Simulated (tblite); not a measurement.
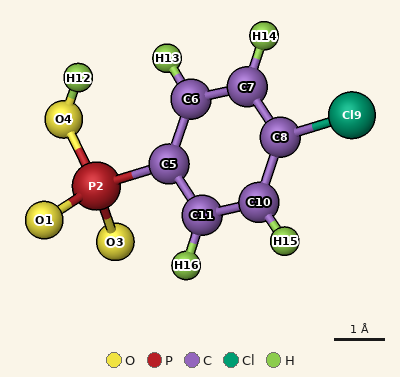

Starting structure of C₆H₅ClO₃P (charge −1). Style: ball-and-stick. Shown at a tilt.

All numbers below come from GFN2-xTB geometry optimisation, gas phase (tblite).

```xyz
16

O     2.5967   -0.8282   -1.6682
P     2.2003   -0.4314   -0.2657
O     2.7277   -1.7339    0.7421
O     3.1002    0.9120    0.2564
C     0.4470   -0.1531   -0.0724
C    -0.0508    1.0552    0.3750
C    -1.4218    1.1820    0.4757
C    -2.2653    0.1408    0.1416
Cl   -4.0065    0.4210    0.3151
C    -1.7876   -1.0749   -0.3164
C    -0.4107   -1.2081   -0.4277
H     2.5802    1.7259    0.2860
H     0.5772    1.8921    0.6637
H    -1.7940    2.1326    0.8379
H    -2.4546   -1.8744   -0.5840
H    -0.0455   -2.1485   -0.7704
```

### What does the optimiser find from here?

Over 57 geometry steps the energy falls by 40.9 kcal/mol. H12 moves most after the best rigid fit: 0.83 Å. Largest moves by element: H 0.83 Å, O 0.33 Å, Cl 0.14 Å, P 0.13 Å, C 0.10 Å. Among the contacts that change: P2–O3 1.729 → 1.481 Å, P2–C5 1.786 → 1.853 Å, P2–O4 1.699 → 1.664 Å, C8–Cl9 1.772 → 1.742 Å. Bond angles that change, for instance: O1–P2–O3 105.3° → 121.8°, O4–P2–C5 111.3° → 100.2°, P2–O4–H12 113.0° → 102.1°. Among other motions, torsion angles change about P2–O4 by about 80°.

Step by step:

```csv
step,"E − E(0), kcal/mol"
0,0.00
1,-28.37
2,-28.31
3,-32.22
4,-32.97
5,-34.23
6,-34.44
7,-34.90
8,-35.15
9,-35.62
10,-36.10
12,-37.29
15,-38.24
17,-38.72
20,-39.27
22,-39.73
25,-40.26
27,-40.54
30,-40.68
32,-40.75
35,-40.80
37,-40.81
40,-40.83
42,-40.83
45,-40.84
47,-40.84
50,-40.85
52,-40.85
55,-40.85
57,-40.85
```

Final geometry:

```xyz
16

O     2.5659   -0.4971   -1.6380
P     2.2509   -0.5082   -0.1790
O     2.5884   -1.6635    0.6841
O     2.8999    0.8784    0.4718
C     0.4434   -0.1450    0.0101
C    -0.1094    1.0432    0.4513
C    -1.4845    1.2018    0.5178
C    -2.2966    0.1526    0.1314
Cl   -4.0265    0.3483    0.2010
C    -1.7685   -1.0484   -0.3089
C    -0.3932   -1.1819   -0.3654
H     3.0691    1.4052   -0.3064
H     0.5371    1.8535    0.7563
H    -1.9231    2.1275    0.8634
H    -2.4246   -1.8559   -0.6009
H     0.0643   -2.1016   -0.6999
```

The end point in the same view:

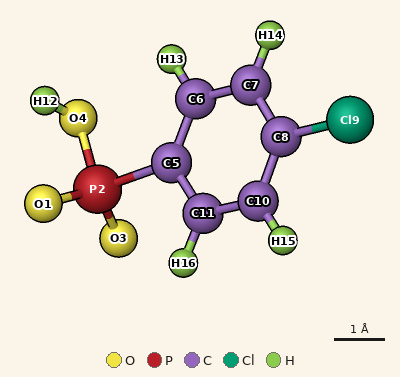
